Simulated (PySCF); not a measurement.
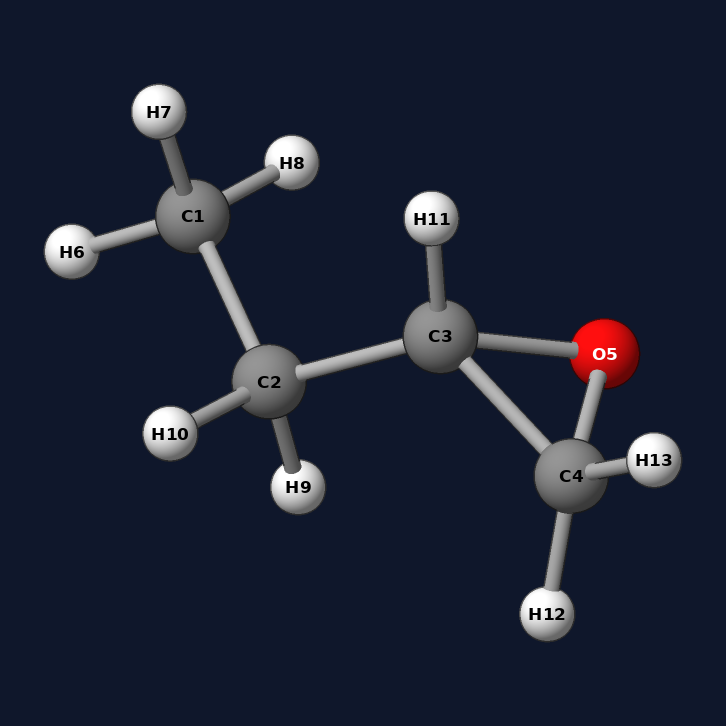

The questions are on isotropic NMR shieldings of the C atoms. Geometry: a distorted geometry made from a computed GFN2-xTB structure, not a minimum. Level of theory: GIAO PBE0/pcSseg-1 NMR shielding, non-relativistic, gas phase (PySCF 2.14.0).

List the isotropic NMR shieldings of the C atoms.

```
atom  σ (ppm)
  C1    172.4
  C2    155.2
  C3    135.5
  C4    143.6
```

The PBE0/pcSseg-1 NMR shielding run behind this (13 atoms in its input) took 8.2 s of wall time on one thread (processor not recorded).
